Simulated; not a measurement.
# Hf3Ge: which structure is lowest, part 2 of 3

Aim: relax 2 candidate structures of Hf3Ge by the same steps and rank them by energy.

DFT PBE, scalar-relativistic, plane waves, PAW. Earlier steps stand in the parts before.

### 6 Rough relaxation on the coarse mesh (candidate B)

input.yaml reads:

```yaml
crystal:
  lattice:
    - [0.0, 3.517392925, 3.517392925]
    - [3.517392925, 0.0, 3.517392925]
    - [3.517392925, 3.517392925, 0.0]
  atoms:
    - { symbol: Hf, position: [0.5, 0.5, 0.5] }
    - { symbol: Hf, position: [0.25, 0.25, 0.25] }
    - { symbol: Hf, position: [0.75, 0.75, 0.75] }
    - { symbol: Ge, position: [0.0, 0.0, 0.0] }
basis:
  ecutwfc: 420
kpoints:
  mp_grid: { grid: [4, 4, 4] }
hamiltonian:
  xc: pbe
scf:
  occupations: { method: gaussian, width: 0.1 }
  lower_state_search: "off"
output:
  forces: true
  stress: true
  eigenvalues: true
relax:
  adjacent_minimum: "off"
  f_tol: 0.04
  max_steps: 70
  cell: { stress_tol: 0.4 }
```

On the command line:

```bash
dft run input.yaml --threads 1 --pin off --max-ram 2560MiB --backend cpu --events-out ev --progress --plain --runs-dir out
```

The program printed:

```text
Warning: RAYON_NUM_THREADS=1 ignored (pool sized by the plan → 1); use --threads N
Engine: dft, x86_64-unknown-linux-gnu
Pseudopotentials: kind: paw
Pseudopotential: Hf, paw, valence charge 26, recommended cutoff 420 eV (normal), Hf.paw
Pseudopotential: Ge, paw, valence charge 14, recommended cutoff 420 eV (normal), Ge.paw
Functional definition: PBE
  parameter kappa = 0.804
  parameter beta = 0.06672455060314922
  exchange = pbe_x(kappa = kappa, mu = beta*pi^2/3)
  correlation = pbe_c(beta = beta)
Crystal: 4 atoms, lattice volume = 87.035 Å³
Basis set: ecut = 420 eV, 1687 PW (Γ), exchange–correlation on 72×72×72 points (8 copies of the dense FFT grid, shifted against one another)
Bands: 56, of which v1, the nominal top of the filled ones, is band 46 counted from 1 (45 counted from 0)
Symmetry: 48 space group operations
Space group: Fm-3m (ITA 225), of the structure as read, at distance tolerance 4.4e-5 Å
k-points: 8 of 64
Non-local potential: Hf, projectors of the file, l = 0: 3, l = 1: 2, l = 2: 2, l = 3: 3
Non-local potential: Ge, projectors of the file, l = 0: 2, l = 1: 2, l = 2: 3, l = 3: 1
PAW form: soft (Blöchl's): semilocal exchange-correlation on the pseudo side does not see the compensation charge
PAW one-centre angular grid: Hf, 590 points (default); XC on 64 Gauss nodes
PAW one-centre angular grid: Ge, 590 points (default); XC on 64 Gauss nodes
Initial density: superposition of atomic densities (neutral atoms: chi_scale 0, normalization atom), corrected by the library's trained network
Initial wavefunctions: pseudopotential atomic-orbital guess
Functional: x = pbe(κ = 0.804, μ = 0.2195149727645171), c = pbe(β = 0.06672455060314922)
SCF iter   1: F=—  HF=-51458.864892 eV  |F-HF|=—  |Δ(HF+E_count)|=         —  Δρ=3.84e-3  dr2=1.02e-2  ethr=1.77e-3  ⟨swp⟩=4.9  Hψ=1309  notcnv=0  defer=2
preconditioner: auto → Kerker (q_TF=auto, 2.754 Å⁻¹)  [metal: Δε(μ)=0.040 eV  Ē_g=18.203 eV  σ=0.100 eV  W_gap=0.22  n_scr=26 (ndim 8)  ℏωp=36.9 eV  f_vac=0.000  D(μ)=8.82/eV (n_scr^D=112)]
SCF iter   2: F=—  HF=-51458.865076 eV  |F-HF|=—  |Δ(HF+E_count)|=   1.84e-4  Δρ=2.29e-3  dr2=3.65e-3  ethr=1.11e-5  ⟨swp⟩=2.0  Hψ=623  notcnv=0  defer=2
SCF iter   3: F=—  HF=-51458.865237 eV  |F-HF|=—  |Δ(HF+E_count)|=   1.61e-4  Δρ=5.90e-4  dr2=3.76e-4  ethr=3.97e-6  ⟨swp⟩=2.8  Hψ=762  notcnv=0  defer=2
SCF iter   4: F=—  HF=-51458.864905 eV  |F-HF|=—  |Δ(HF+E_count)|=   3.32e-4  Δρ=2.47e-4  dr2=5.71e-5  ethr=4.08e-7  ⟨swp⟩=2.4  Hψ=789  notcnv=0  defer=2
SCF iter   5: F=—  HF=-51458.864923 eV  |F-HF|=—  |Δ(HF+E_count)|=   1.80e-5  Δρ=7.86e-5  dr2=4.34e-6  ethr=6.21e-8  ⟨swp⟩=2.0  Hψ=799  notcnv=0  defer=2
SCF iter   6: F=—  HF=-51458.864921 eV  |F-HF|=—  |Δ(HF+E_count)|=   1.52e-6  Δρ=3.46e-5  dr2=8.51e-7  ethr=4.72e-9  ⟨swp⟩=2.0  Hψ=711  notcnv=0  defer=2
SCF iter   7: F=-51458.864921 eV  HF=-51458.864921 eV  |F-HF|=6.72e-8  |Δ(HF+E_count)|=   3.11e-7  Δρ=1.07e-5  dr2=7.51e-8  ethr=1.09e-10  ⟨swp⟩=7.1  Hψ=2156  notcnv=0
SCF 1 converged in 7 iterations: F = -51458.864921 eV  dr2 = 7.51e-8
relax step   1: F+E_penalty+E_count = -51458.86492066 eV  Δ(F+E_penalty+E_count) = +0.000e0 eV  max|allowed force component| = 2.082e-17 eV/Å  Δτ_max = 0.0000 Å  P = -7.201 GPa  Ω = 87.035 Å³  (7 SCF iters, dr2 threshold 1.00e-7 eV, accepted)
Crystal: 4 atoms, lattice volume = 74.633 Å³
Basis set: ecut = 420 eV, 1459 PW (Γ), exchange–correlation on 72×72×72 points (8 copies of the dense FFT grid, shifted against one another)
Initial density: handed on by an earlier stage of this run
Initial wavefunctions: those handed on with the density
iter 1 solved again at ethr=2.49e-4 eV; its pass at ethr=3.10e-3 eV (dr2=2.29e-1 eV) is discarded
SCF iter   1: F=—  HF=-51458.907493 eV  |F-HF|=—  |Δ(HF+E_count)|=         —  Δρ=1.14e-2  dr2=2.28e-1  ethr=2.49e-4  ⟨swp⟩=1.1  Hψ=1879  notcnv=0
preconditioner: auto → Kerker (q_TF=auto, 2.825 Å⁻¹)  [metal: Δε(μ)=0.049 eV  Ē_g=18.335 eV  σ=0.100 eV  W_gap=0.27  n_scr=26 (ndim 8)  ℏωp=39.9 eV  f_vac=0.000  D(μ)=10.18/eV (n_scr^D=168)]
SCF iter   2: F=—  HF=-51458.872542 eV  |F-HF|=—  |Δ(HF+E_count)|=   3.50e-2  Δρ=6.95e-3  dr2=9.67e-2  ethr=2.48e-4  ⟨swp⟩=1.2  Hψ=462  notcnv=0
SCF iter   3: F=—  HF=-51458.851573 eV  |F-HF|=—  |Δ(HF+E_count)|=   2.10e-2  Δρ=2.23e-3  dr2=6.30e-3  ethr=1.05e-4  ⟨swp⟩=2.0  Hψ=755  notcnv=0
SCF iter   4: F=—  HF=-51458.847150 eV  |F-HF|=—  |Δ(HF+E_count)|=   4.42e-3  Δρ=1.06e-3  dr2=5.64e-4  ethr=6.85e-6  ⟨swp⟩=2.0  Hψ=721  notcnv=0
SCF iter   5: F=—  HF=-51458.847086 eV  |F-HF|=—  |Δ(HF+E_count)|=   6.36e-5  Δρ=3.68e-4  dr2=7.53e-5  ethr=6.13e-7  ⟨swp⟩=2.0  Hψ=838  notcnv=0
SCF iter   6: F=—  HF=-51458.847050 eV  |F-HF|=—  |Δ(HF+E_count)|=   3.58e-5  Δρ=1.64e-4  dr2=1.68e-5  ethr=8.19e-8  ⟨swp⟩=2.0  Hψ=753  notcnv=0
SCF iter   7: F=—  HF=-51458.847046 eV  |F-HF|=—  |Δ(HF+E_count)|=   4.21e-6  Δρ=2.58e-5  dr2=4.17e-7  ethr=1.83e-8  ⟨swp⟩=2.0  Hψ=676  notcnv=0
SCF iter   8: F=-51458.847046 eV  HF=-51458.847046 eV  |F-HF|=1.26e-7  |Δ(HF+E_count)|=   8.97e-8  Δρ=9.97e-6  dr2=7.33e-8  ethr=4.35e-10  ⟨swp⟩=6.2  Hψ=1948  notcnv=0
SCF 2 converged in 8 iterations: F = -51458.847046 eV  dr2 = 7.33e-8
relax step   2: F+E_penalty+E_count = -51458.84704599 eV  Δ(F+E_penalty+E_count) = +1.787e-2 eV  max|allowed force component| = 9.714e-17 eV/Å  Δτ_max = 0.0000 Å  P = +9.642 GPa  Ω = 74.633 Å³  energy of the carried Pulay correction = +3.020e-3 eV  (8 SCF iters, dr2 threshold 4.00e-7 eV, rejected (line search))
Crystal: 4 atoms, lattice volume = 81.262 Å³
Basis set: ecut = 420 eV, 1639 PW (Γ), exchange–correlation on 72×72×72 points (8 copies of the dense FFT grid, shifted against one another)
iter 1 solved again at ethr=9.35e-5 eV; its pass at ethr=3.10e-3 eV (dr2=8.60e-2 eV) is discarded
SCF iter   1: F=—  HF=-51459.040672 eV  |F-HF|=—  |Δ(HF+E_count)|=         —  Δρ=6.48e-3  dr2=8.59e-2  ethr=9.35e-5  ⟨swp⟩=1.4  Hψ=1862  notcnv=0
preconditioner: auto → Kerker (q_TF=auto, 2.785 Å⁻¹)  [metal: Δε(μ)=0.026 eV  Ē_g=18.379 eV  σ=0.100 eV  W_gap=0.15  n_scr=26 (ndim 8)  ℏωp=38.2 eV  f_vac=0.000  D(μ)=9.57/eV (n_scr^D=136)]
SCF iter   2: F=—  HF=-51459.025473 eV  |F-HF|=—  |Δ(HF+E_count)|=   1.52e-2  Δρ=3.59e-3  dr2=2.74e-2  ethr=9.34e-5  ⟨swp⟩=1.6  Hψ=468  notcnv=0
SCF iter   3: F=—  HF=-51459.018740 eV  |F-HF|=—  |Δ(HF+E_count)|=   6.73e-3  Δρ=1.34e-3  dr2=2.54e-3  ethr=2.98e-5  ⟨swp⟩=2.0  Hψ=716  notcnv=0
SCF iter   4: F=—  HF=-51459.017139 eV  |F-HF|=—  |Δ(HF+E_count)|=   1.60e-3  Δρ=5.27e-4  dr2=3.45e-4  ethr=2.76e-6  ⟨swp⟩=2.0  Hψ=769  notcnv=0
SCF iter   5: F=—  HF=-51459.017088 eV  |F-HF|=—  |Δ(HF+E_count)|=   5.02e-5  Δρ=1.18e-4  dr2=1.33e-5  ethr=3.75e-7  ⟨swp⟩=2.0  Hψ=809  notcnv=0
SCF iter   6: F=—  HF=-51459.017026 eV  |F-HF|=—  |Δ(HF+E_count)|=   6.28e-5  Δρ=6.95e-5  dr2=2.41e-6  ethr=1.44e-8  ⟨swp⟩=2.2  Hψ=816  notcnv=0
SCF iter   7: F=—  HF=-51459.017042 eV  |F-HF|=—  |Δ(HF+E_count)|=   1.60e-5  Δρ=3.13e-5  dr2=4.83e-7  ethr=2.62e-9  ⟨swp⟩=2.1  Hψ=824  notcnv=0
SCF iter   8: F=—  HF=-51459.017041 eV  |F-HF|=—  |Δ(HF+E_count)|=   8.41e-7  Δρ=1.97e-5  dr2=2.54e-7  ethr=5.25e-10  ⟨swp⟩=2.9  Hψ=889  notcnv=0
SCF iter   9: F=—  HF=-51459.017041 eV  |F-HF|=—  |Δ(HF+E_count)|=   1.27e-7  Δρ=5.45e-6  dr2=2.32e-8  ethr=2.76e-10  ⟨swp⟩=2.0  Hψ=823  notcnv=0
SCF iter  10: F=—  HF=-51459.017041 eV  |F-HF|=—  |Δ(HF+E_count)|=   2.99e-9  Δρ=2.06e-6  dr2=2.97e-9  ethr=2.52e-11  ⟨swp⟩=2.0  Hψ=820  notcnv=0
SCF iter  11: F=-51459.017041 eV  HF=-51459.017041 eV  |F-HF|=1.24e-10  |Δ(HF+E_count)|=  2.84e-10  Δρ=5.32e-7  dr2=2.04e-10  ethr=2.78e-12  ⟨swp⟩=4.6  Hψ=1638  notcnv=0
SCF 3 converged in 11 iterations: F = -51459.017041 eV  dr2 = 2.04e-10
relax step   3: F+E_penalty+E_count = -51459.01704062 eV  Δ(F+E_penalty+E_count) = -1.521e-1 eV  max|allowed force component| = 1.087e-16 eV/Å  Δτ_max = 0.0000 Å  P = -0.797 GPa  Ω = 81.262 Å³  energy of the carried Pulay correction = +1.350e-3 eV  (11 SCF iters, accepted)
Crystal: 4 atoms, lattice volume = 80.597 Å³
Basis set: ecut = 420 eV, 1591 PW (Γ), exchange–correlation on 72×72×72 points (8 copies of the dense FFT grid, shifted against one another)
iter 1 solved again at ethr=7.86e-7 eV; its pass at ethr=3.10e-3 eV (dr2=7.23e-4 eV) is discarded
SCF iter   1: F=—  HF=-51459.018864 eV  |F-HF|=—  |Δ(HF+E_count)|=         —  Δρ=5.64e-4  dr2=6.46e-4  ethr=7.86e-7  ⟨swp⟩=2.0  Hψ=1773  notcnv=0
preconditioner: auto → Kerker (q_TF=auto, 2.789 Å⁻¹)  [metal: Δε(μ)=0.022 eV  Ē_g=18.307 eV  σ=0.100 eV  W_gap=0.12  n_scr=26 (ndim 8)  ℏωp=38.4 eV  f_vac=0.000  D(μ)=10.31/eV (n_scr^D=168)]
SCF iter   2: F=—  HF=-51459.018746 eV  |F-HF|=—  |Δ(HF+E_count)|=   1.19e-4  Δρ=3.12e-4  dr2=2.06e-4  ethr=7.02e-7  ⟨swp⟩=2.0  Hψ=473  notcnv=0
SCF iter   3: F=—  HF=-51459.018684 eV  |F-HF|=—  |Δ(HF+E_count)|=   6.20e-5  Δρ=1.06e-4  dr2=1.80e-5  ethr=2.24e-7  ⟨swp⟩=2.0  Hψ=718  notcnv=0
SCF iter   4: F=—  HF=-51459.018674 eV  |F-HF|=—  |Δ(HF+E_count)|=   9.57e-6  Δρ=4.02e-5  dr2=2.00e-6  ethr=1.96e-8  ⟨swp⟩=2.0  Hψ=724  notcnv=0
SCF iter   5: F=-51459.018673 eV  HF=-51459.018673 eV  |F-HF|=1.94e-7  |Δ(HF+E_count)|=   4.88e-7  Δρ=8.92e-6  dr2=6.13e-8  ethr=4.35e-10  ⟨swp⟩=6.6  Hψ=2178  notcnv=0
SCF 4 converged in 5 iterations: F = -51459.018673 eV  dr2 = 6.13e-8
relax step   4: F+E_penalty+E_count = -51459.01867328 eV  Δ(F+E_penalty+E_count) = -1.633e-3 eV  max|allowed force component| = 1.064e-16 eV/Å  Δτ_max = 0.0000 Å  P = +0.094 GPa  Ω = 80.597 Å³  energy of the carried Pulay correction = +1.512e-3 eV  (5 SCF iters, dr2 threshold 4.00e-7 eV, accepted)
Initial wavefunctions: pseudopotential atomic-orbital guess (no wavefunctions were taken with the density)
iter 1 solved again at ethr=6.04e-9 eV; its pass at ethr=3.10e-3 eV (dr2=5.55e-6 eV) is discarded
SCF iter   1: F=—  HF=-51459.017419 eV  |F-HF|=—  |Δ(HF+E_count)|=         —  Δρ=6.46e-5  dr2=5.51e-7  ethr=6.04e-9  ⟨swp⟩=5.0  Hψ=3128  notcnv=0
preconditioner: auto → Kerker (q_TF=auto, 2.789 Å⁻¹)  [metal: Δε(μ)=0.021 eV  Ē_g=18.313 eV  σ=0.100 eV  W_gap=0.12  n_scr=26 (ndim 8)  ℏωp=38.4 eV  f_vac=0.000  D(μ)=10.27/eV (n_scr^D=168)]
SCF iter   2: F=—  HF=-51459.017408 eV  |F-HF|=—  |Δ(HF+E_count)|=   1.12e-5  Δρ=5.86e-5  dr2=1.48e-6  ethr=5.99e-10  ⟨swp⟩=3.5  Hψ=1015  notcnv=0
SCF iter   3: F=—  HF=-51459.017408 eV  |F-HF|=—  |Δ(HF+E_count)|=   1.98e-7  Δρ=3.17e-5  dr2=3.86e-7  ethr=5.99e-10  ⟨swp⟩=2.4  Hψ=812  notcnv=0
SCF iter   4: F=—  HF=-51459.017408 eV  |F-HF|=—  |Δ(HF+E_count)|=  3.93e-10  Δρ=1.03e-5  dr2=4.70e-8  ethr=4.20e-10  ⟨swp⟩=2.0  Hψ=724  notcnv=0
SCF iter   5: F=—  HF=-51459.017408 eV  |F-HF|=—  |Δ(HF+E_count)|=   3.69e-8  Δρ=2.23e-6  dr2=3.26e-9  ethr=5.10e-11  ⟨swp⟩=2.0  Hψ=777  notcnv=0
SCF iter   6: F=-51459.017408 eV  HF=-51459.017408 eV  |F-HF|=1.86e-9  |Δ(HF+E_count)|=   1.57e-9  Δρ=1.04e-6  dr2=9.26e-10  ethr=2.78e-12  ⟨swp⟩=6.6  Hψ=1974  notcnv=0
SCF 5 converged in 6 iterations: F = -51459.017408 eV  dr2 = 9.26e-10
relax step   5: F+E_penalty+E_count = -51459.01740761 eV  Δ(F+E_penalty+E_count) = +1.266e-3 eV  max|allowed force component| = 9.714e-17 eV/Å  Δτ_max = 0.0000 Å  P = +0.088 GPa  Ω = 80.597 Å³  stress off target by 8.82e-2 GPa  SCF on the basis re-selected at this cell (its energy is not comparable with the rows above)  (6 SCF iters)
basis re-selected at this cell: Δ(F+E_penalty+E_count) = +1.266e-3 eV, ΔP = -0.006 GPa vs the last step (what re-selecting the basis moved, of the pressure what is left beyond the Pulay correction that the steps carried, after the strain that the cell walked since its last selection, with what the two solves' SCF thresholds leave and, on support functions, any second-order correction that the steps lacked; it is no measure of the basis error at this ecutwfc). This SCF's stress stands 8.82e-2 GPa from its target on what of the cell is left free (relax.cell.stress_tol is 4.00e-1 GPa) and its largest allowed force component is 9.71e-17 eV/Å (relax.f_tol is 4.00e-2 eV/Å): within both
SCF converged after 6 iterations
Free energy (F): -51459.017408 eV
Harris-Foulkes:  -51459.017408 eV  (|F-HF|=1.86e-9)
Internal energy: -51458.966068 eV  (E = F + TS)
E sigma→0 (E₀):  -51458.991738 eV
Entropy (-TS):   -0.051339 eV (-12.835 meV/atom)
Fermi energy:    19.202557 eV
--- Per-component energies (eV) ---
  E_band       = 71.728496
  E_kinetic    = 1390.403260
  E_local      = -17237.110983  (includes V_loc(G=0)·N_el)
  E_nonlocal   = -3314.357190
  E_hartree    = 8073.698252
  E_xc         = -977.467746
  E_vxc        = -865.691398  (∫ρ·V_xc dr)
  E_paw        = -22804.496747  (= ΣΔE_a)
  E_vpaw       = 3951.087009  (= ΣTr[D̂ρ^β])
  E_aug_tail   = 0.000359  (compensation charges beyond the density's cutoff)
  E_ewald      = -16589.635274
  E_smearing   = -0.051339  (= −TS)
  E_closure    = -0.000000  (closes the sum)
  Σ components = -51459.017408   (vs F -51459.017408, Δ=0.00e0)
--- Forces (eV/Å), atoms counted from 1 ---
  atom   1  Hf     0.00000000    -0.00000000    -0.00000000
  atom   2  Hf    -0.00000000     0.00000000     0.00000000
  atom   3  Hf     0.00000000    -0.00000000    -0.00000000
  atom   4  Ge     0.00000000    -0.00000000    -0.00000000
  max |Σ_I F_I| component: 2.78e-17 eV/Å
--- Stress (GPa, compression-positive) ---
        0.088207      -0.000000       0.000000
       -0.000000       0.088207       0.000000
        0.000000       0.000000       0.088207
  P = ⅓ Tr σ = 0.0882 GPa (0.882 kbar)
--- Band table (eV; the first three rows and the last of 8) ---
  k-point 0: bands = ["-42.5586", "-42.5278", "-42.0906", "-11.3275", "-11.3275", "-11.3275", "-11.3237", "-11.3237", "-11.3237", "-10.6932", "-10.6932", "-10.6932", "-5.2996", "-5.2996", "-5.2996", "-5.2880", "-5.2880", "7.4404", "7.4647", "7.4701", "7.4701", "7.4701", "7.4825", "7.4825", "7.4825", "7.4898", "7.4898", "7.4898", "7.4916", "7.4916", "7.4916", "7.8880", "7.8880", "7.8880", "7.9079", "7.9079", "7.9079", "7.9236", "9.0769", "16.2257", "16.2257", "16.2257", "16.9185", "16.9185", "17.8186", "19.2394", "19.2394", "19.2394", "22.6966", "22.6966", "22.6966", "23.7346", "23.7346", "23.7346", "24.0778", "24.0778"]
  k-point 1: bands = ["-42.5520", "-42.5310", "-42.0942", "-11.4218", "-11.4040", "-11.4040", "-11.2644", "-11.2644", "-11.2024", "-10.7284", "-10.6753", "-10.6753", "-5.3022", "-5.3003", "-5.3003", "-5.2874", "-5.2874", "7.4484", "7.4645", "7.4723", "7.4723", "7.4729", "7.4828", "7.4837", "7.4837", "7.4854", "7.4854", "7.4871", "7.4885", "7.4906", "7.4906", "7.8859", "7.8884", "7.8884", "7.9052", "7.9052", "7.9079", "7.9222", "9.6371", "14.6933", "16.0224", "16.0224", "17.8822", "17.8822", "18.2660", "19.0551", "19.0551", "20.1438", "20.9640", "21.5383", "21.5383", "23.4966", "23.4966", "23.8965", "23.8965", "24.5665"]
  k-point 2: bands = ["-42.5409", "-42.5385", "-42.0979", "-11.4395", "-11.4395", "-11.3863", "-11.2482", "-11.2460", "-11.2460", "-10.7257", "-10.6573", "-10.6573", "-5.3048", "-5.3009", "-5.3009", "-5.2868", "-5.2868", "7.4581", "7.4621", "7.4775", "7.4775", "7.4783", "7.4791", "7.4791", "7.4820", "7.4840", "7.4849", "7.4867", "7.4867", "7.4869", "7.4869", "7.8827", "7.8887", "7.8887", "7.9025", "7.9025", "7.9079", "7.9205", "10.3608", "13.7319", "16.0595", "16.0595", "18.1303", "18.6176", "18.6176", "18.9432", "19.1704", "19.1704", "20.6026", "20.6026", "22.6924", "22.6924", "22.7344", "23.0619", "23.8335", "23.8335"]
  k-point 7: bands = ["-42.5385", "-42.5385", "-42.1005", "-11.5795", "-11.3964", "-11.3964", "-11.3592", "-11.1329", "-11.1327", "-10.7076", "-10.7076", "-10.6311", "-5.3037", "-5.3037", "-5.3019", "-5.2873", "-5.2869", "7.4630", "7.4630", "7.4649", "7.4671", "7.4731", "7.4746", "7.4746", "7.4749", "7.4859", "7.4870", "7.4915", "7.4915", "7.5018", "7.5027", "7.8848", "7.8878", "7.8878", "7.9020", "7.9020", "7.9045", "7.9203", "10.5314", "14.8807", "14.8807", "16.0641", "16.9834", "18.5001", "18.5001", "19.1940", "19.9729", "19.9729", "20.0498", "21.6990", "21.8228", "22.2843", "22.2843", "22.4525", "24.3337", "24.3337"]
--- Relaxed structure (4 steps of the walk, 3 accepted, 1 SCFs on fresh bases) ---
  F+E_penalty+E_count = -51459.01740761 eV   max|allowed force component| = 9.714e-17 eV/Å   (the final SCF, on the basis selected at the relaxed cell)
  cell:  # Å, volume = 80.5971 Å³
    - [4.124066739124868e-34, 3.4284389854735835, 3.4284389854735835]
    - [3.4284389854735835, -1.1384971886001083e-34, 3.4284389854735835]
    - [3.4284389854735835, 3.4284389854735835, -7.961518801399353e-36]
  atoms:
    - { symbol: Hf, position: [0.5, 0.5, 0.5] }
    - { symbol: Hf, position: [0.25, 0.25, 0.25] }
    - { symbol: Hf, position: [0.75, 0.75, 0.75] }
    - { symbol: Ge, position: [-3.6930751031992894e-35, 2.1370642127104e-35, 1.0284287328889915e-35] }
```

It took 13 s on 1 thread of Intel Xeon Platinum 8488C (Sapphire Rapids), shared host; peak memory 0.43 GiB.

Step by step:

| step | energy from step 1 (eV/cell) | largest force component (eV/Å) | pressure (GPa) | volume (Å³) |
| --- | --- | --- | --- | --- |
| 1 | 0.0000 | 0.0000 | -7.20 | 87.03 |
| 2 | 0.0179 | 0.0000 | 9.64 | 74.63 |
| 3 | -0.1521 | 0.0000 | -0.80 | 81.26 |
| 4 | -0.1538 | 0.0000 | 0.09 | 80.60 |
| 5 | -0.1525 | 0.0000 | 0.09 | 80.60 |

Step 1 is the start. Step 5 repeats the geometry before it on a plane-wave basis chosen anew for that cell, so its energy need not be comparable with the rows above. Step 2 was tried and not accepted.

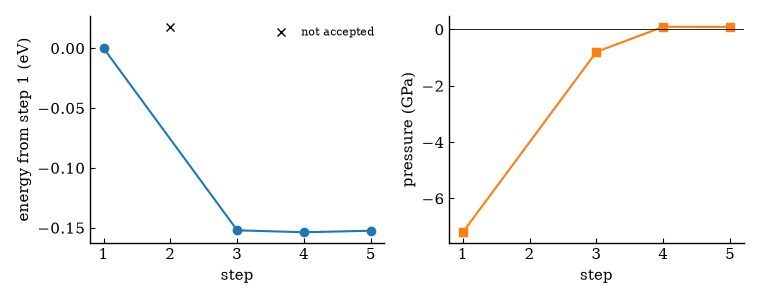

Energy and pressure along the relaxation.

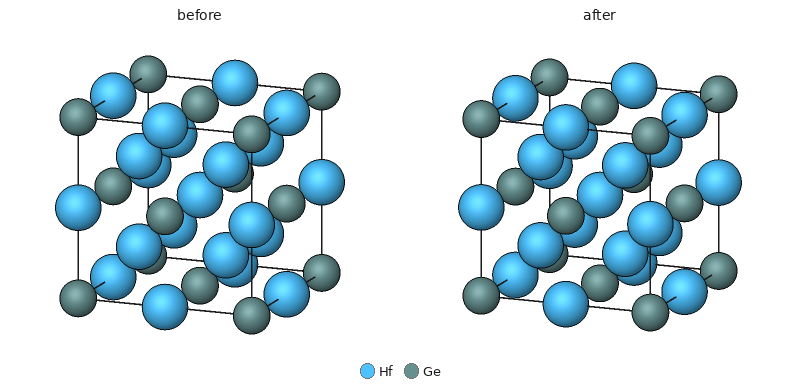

The structure before (left) and after (right) the relaxation, drawn at the same scale.

Lengths and angles in the start's conventional setting:

|  | before | after | change |
| --- | --- | --- | --- |
| a (Å) | 7.035 | 6.857 | -2.5 % |
| b (Å) | 7.035 | 6.857 | -2.5 % |
| c (Å) | 7.035 | 6.857 | -2.5 % |
| volume (Å³/atom) | 21.76 | 20.15 | -7.4 % |
| shortest distance (Å) | 3.046 | 2.969 | -2.5 % |
| space group (0.01 Å) | Fm-3m | Fm-3m | same |

The run keeps the 48 symmetry operations of the start, so it could not have lowered the symmetry.

[end of part 2 of 3]
